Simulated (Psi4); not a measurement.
# CH4AlClO (SMILES C[O][AlH][Cl]) at HF/6-31G(d) (spherical functions)

What is the vertical singlet–triplet gap of CH4AlClO at HF/6-31G* (spherical functions)? 

The calculation is run with Psi4 1.11.

13 further runs of the same task are left out: 12 that didn't finish, 1 set aside as unsound or not needed.

### Step 1. The structure to begin with

CH4AlClO: 8 atoms, total charge 0, spin state singlet. SMILES: `C[O][AlH][Cl]`. The shape is that of a PBE0-D4/def2-TZVP optimisation. This is one conformer, not always the lowest.

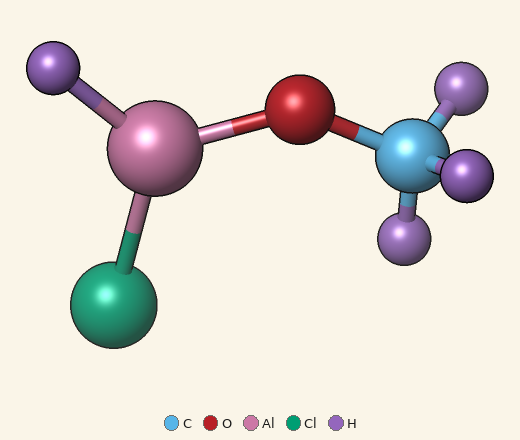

The structure, seen from a chosen angle (carbon blue, oxygen red, aluminium pink, chlorine teal, hydrogen purple).

### Step 2. The energy at HF/6-31G(d) (spherical functions)

Contents of ch4alclo.xyz:

```xyz
8
CH4AlClO
C      0.132200     1.250600     0.263000
O      0.645300     0.052000    -0.246000
Al     0.103400    -1.519700    -0.426600
Cl    -1.829000    -2.007800     0.224400
H      0.118400     2.012400    -0.522500
H     -0.886500     1.136200     0.650000
H      0.770200     1.612600     1.075000
H      1.038000    -2.593300    -1.072900
```

Contents of ch4alclo.py:

```python
import psi4

psi4.set_memory('2200 MB')
psi4.set_num_threads(1)
psi4.set_output_file('ch4alclo.out', False)

with open('ch4alclo.xyz') as f:
    atoms = ''.join(f.readlines()[2:])
geom = psi4.geometry('0 1\n' + atoms + 'symmetry c1')

psi4.set_options({
    'puream': True,
    'e_convergence': 1e-09,
    'd_convergence': 1e-08,
    'scf_type': 'pk',
})

E, wfn = psi4.energy('scf/6-31G*', molecule=geom, return_wfn=True)
psi4.oeprop(wfn, 'DIPOLE', 'LOWDIN_CHARGES', 'QUADRUPOLE', title='SCF')
print('E =', round(E, 9))
```

Launch:

```bash
python ch4alclo.py
```

ch4alclo.out:

```text
[...]
  Running in c1 symmetry.
[...]
  Nuclear repulsion =  196.040773346777712
[...]
  Multiplicity = 1
[...]
  Nalpha       = 24
  Nbeta        = 24
[...]
    Number of basis functions: 72
[...]
   @RHF iter   1:  -816.46349635526281   -9.06731e-01   6.07429e-03 DIIS/ADIIS
[...]
   @RHF iter  11:  -816.55339231255778   -2.38742e-12   5.41955e-09 DIIS
[...]
    Orbital Energies [Eh]
    ---------------------
    Doubly Occupied:
       1A   -104.799427     2A    -58.502430     3A    -20.550015
       4A    -11.277078     5A    -10.540653     6A     -8.008410
       7A     -8.006691     8A     -8.006482     9A     -4.926740
      10A     -3.242202    11A     -3.240952    12A     -3.238898
      13A     -1.335327    14A     -1.077407    15A     -0.923311
      16A     -0.663248    17A     -0.625128    18A     -0.620125
      19A     -0.552393    20A     -0.487242    21A     -0.471840
      22A     -0.459461    23A     -0.453756    24A     -0.450248
[...]
  @RHF Final Energy:  -816.55339231255778
   => Energetics <=
    Nuclear Repulsion Energy =            196.0407733467777120
    One-Electron Energy =               -1520.2693995672934761
    Two-Electron Energy =                 507.6752339079578746
    Total Energy =                       -816.5533923125578895
[...]
 Multipole Moments:
 ------------------------------------------------------------------------------------
     Multipole            Electronic (a.u.)      Nuclear  (a.u.)        Total (a.u.)
 ------------------------------------------------------------------------------------
 L = 1.  Multiply by 2.5417464519 to convert [e a0] to [Debye]
 Dipole X            :         -3.2645922            3.5374040            0.2728118
 Dipole Y            :         -6.7578434            7.1758341            0.4179907
 Dipole Z            :         -0.4017613            0.3982387           -0.0035226
 Magnitude           :                                                    0.4991542
 L = 2.  Multiply by 1.3450342976 to convert [e a0^2] to [Debye ang]
 Quadrupole XX       :       -218.3206650          186.4178273          -31.9028377
 Quadrupole XY       :       -140.5112200          138.6026185           -1.9086015
[...]
```

Standard output:

```text
E = -816.553392313
```

It took 3.6 s on 1 thread of AMD EPYC 7R43 (Zen 3), shared host; peak memory 0.23 GiB.

### Step 3. The triplet: energy and forces at UHF/6-31G(d) (spherical functions)

Contents of input.json:

```json
{
 "schema_name": "qcschema_input",
 "schema_version": 1,
 "molecule": {
  "schema_name": "qcschema_molecule",
  "schema_version": 2,
  "symbols": ["C", "O", "Al", "Cl", "H", "H", "H", "H"],
  "geometry": [0.24982179, 2.36329149, 0.49699797, 1.21944027, 0.09826576, -0.46487263, 0.19539768, -2.87181679, -0.80615716, -3.45630908, -3.79419211, 0.42405454, 0.22374357, 3.80288485, -0.9873819, -1.67524221, 2.14710682, 1.22832198, 1.45546706, 3.04737235, 2.03145558, 1.96153572, -4.90062676, -2.02748716],
  "molecular_charge": 0,
  "molecular_multiplicity": 3,
  "fix_symmetry": "c1"
 },
 "driver": "gradient",
 "model": {
  "method": "hf",
  "basis": "6-31G*"
 },
 "keywords": {
  "reference": "uhf",
  "puream": true,
  "e_convergence": 1e-09,
  "d_convergence": 1e-08,
  "scf_type": "pk",
  "maxiter": 100
 }
}
```

Launch:

```bash
psi4 --qcschema input.json -n 1 --memory 2200MB
```

stdout:

```text
[...]
  Running in c1 symmetry.
[...]
  Nuclear repulsion =  196.040773544781558
[...]
  Multiplicity = 3
[...]
  Nalpha       = 25
  Nbeta        = 23
[...]
    Number of basis functions: 72
[...]
   @UHF iter   1:  -816.16946822098851   -6.12703e-01   6.41267e-03 DIIS/ADIIS
[...]
   @UHF iter  18:  -816.29091512325988   -7.16227e-12   9.12260e-09 DIIS
[...]
   @S^2 Observed:                2.003621592E+00
[...]
    Orbital Energies [Eh]
    ---------------------
    Alpha Occupied:
       1A   -104.801590     2A    -58.518013     3A    -20.527319
       4A    -11.264810     5A    -10.541462     6A     -8.010103
       7A     -8.007837     8A     -8.007230     9A     -4.946233
      10A     -3.265090    11A     -3.264392    12A     -3.258100
      13A     -1.318653    14A     -1.076615    15A     -0.909178
      16A     -0.780468    17A     -0.638035    18A     -0.615485
      19A     -0.601095    20A     -0.532083    21A     -0.476426
      22A     -0.466023    23A     -0.448338    24A     -0.442964
      25A     -0.183071
    Alpha Virtual:
[...]
  @UHF Final Energy:  -816.29091512325988
   => Energetics <=
    Nuclear Repulsion Energy =            196.0407735447815583
    One-Electron Energy =               -1519.9739840465697398
    Two-Electron Energy =                 507.6422953785282743
    Total Energy =                       -816.2909151232598788
  UHF NO Occupations:
  HONO-2 :   23  A 1.9991726
  HONO-1 :   24  A 1.0000000
[...]
 Multipole Moments:
 ------------------------------------------------------------------------------------
     Multipole            Electronic (a.u.)      Nuclear  (a.u.)        Total (a.u.)
 ------------------------------------------------------------------------------------
 L = 1.  Multiply by 2.5417464519 to convert [e a0] to [Debye]
 Dipole X            :         -2.5479285            3.5374040            0.9894754
 Dipole Y            :         -7.8258601            7.1758341           -0.6500260
 Dipole Z            :         -0.9593625            0.3982387           -0.5611238
 Magnitude           :                                                    1.3101356
[...]
  -Total Gradient:
     Atom            X                  Y                   Z
    ------   -----------------  -----------------  -----------------
       1       -0.000892410989    -0.000727294773     0.000190308641
       2       -0.011685478823    -0.013980463283     0.001137579632
       3        0.043122029408    -0.046079983097    -0.028950464335
       4        0.005495483044     0.012966975125     0.001083228895
       5        0.000193581629     0.005334489079    -0.004061063438
       6       -0.007003675231     0.000362451071     0.002943136376
       7        0.003720350759     0.003157377481     0.004585146135
       8       -0.032949879793     0.038966448397     0.023072128094
[...]
```

The result, in JSON:

```text
{
 "driver": "gradient",
 "model": {
  "method": "hf",
  "basis": "6-31G*"
 },
 "success": true,
 "return_result": [-0.0008924109892439382, -0.0007272947732520005, 0.00019030864127501934, -0.011685478822961476, -0.013980463282732059, 0.0011375796320217402, 0.04312202940802287, -0.046079983097444696, -0.028950464334611792, 0.0054954830439708224, 0.012966975125389309, 0.0010832288946665963, 0.000193581628732363, 0.005334489078680504, -0.004061063438049295, -0.007003675231180395, 0.0003624510705816826, 0.0029431363759910983, 0.0037203507587693363, 0.0031573774810782496, 0.004585146134835794, -0.03294987979271796, 0.03896644839720323, 0.023072128093516005],
 "properties": {
  "calcinfo_nbasis": 72,
  "calcinfo_nmo": 72,
  "calcinfo_nalpha": 25,
  "calcinfo_nbeta": 23,
  "calcinfo_natom": 8,
  "nuclear_repulsion_energy": 196.04077354478156,
  "return_energy": -816.2909151232599,
  "return_gradient": [-0.0008924109892439382, -0.0007272947732520005, 0.00019030864127501934, -0.011685478822961476, -0.013980463282732059, 0.0011375796320217402, 0.04312202940802287, -0.046079983097444696, -0.028950464334611792, 0.0054954830439708224, 0.012966975125389309, 0.0010832288946665963, 0.000193581628732363, 0.005334489078680504, -0.004061063438049295, -0.007003675231180395, 0.0003624510705816826, 0.0029431363759910983, 0.0037203507587693363, 0.0031573774810782496, 0.004585146134835794, -0.03294987979271796, 0.03896644839720323, 0.023072128093516005],
  "scf_one_electron_energy": -1519.9739840465697,
  "scf_two_electron_energy": 507.6422953785283,
  "scf_dipole_moment": [0.9894754260081919, -0.6500259951229044, -0.561123750563655],
  "scf_total_energy": -816.2909151232599,
  "scf_total_gradient": [-0.0008924109892439382, -0.0007272947732520005, 0.00019030864127501934, -0.011685478822961476, -0.013980463282732059, 0.0011375796320217402, 0.04312202940802287, -0.046079983097444696, -0.028950464334611792, 0.0054954830439708224, 0.012966975125389309, 0.0010832288946665963, 0.000193581628732363, 0.005334489078680504, -0.004061063438049295, -0.007003675231180395, 0.0003624510705816826, 0.0029431363759910983, 0.0037203507587693363, 0.0031573774810782496, 0.004585146134835794, -0.03294987979271796, 0.03896644839720323, 0.023072128093516005],
  "scf_iterations": 18
 }
}
```

It took 7.2 s on 1 thread of AMD EPYC 7R43 (Zen 3), shared host; peak memory 0.23 GiB.

### Step 4. What came out

Level: HF/6-31G* (spherical functions).

```
                                        quantity          value
                           singlet: total energy  -816.55339 Eh
                          singlet: dipole moment         1.27 D
                            singlet: HOMO energy      -12.25 eV
                            singlet: LUMO energy        1.97 eV
                          singlet: HOMO–LUMO gap       14.22 eV
                           triplet: total energy  -816.29092 Eh
                          triplet: dipole moment         3.33 D
     triplet: HOMO energy (highest over α and β)       -4.98 eV
      triplet: LUMO energy (lowest over α and β)       -4.02 eV
                                   triplet: ⟨S²⟩          2.004
               triplet: largest force on an atom     3.570 eV/Å
vertical energy of the triplet above the singlet       7.142 eV
```

At this shape the triplet lies 7.14 eV (689 kJ/mol) above the singlet.
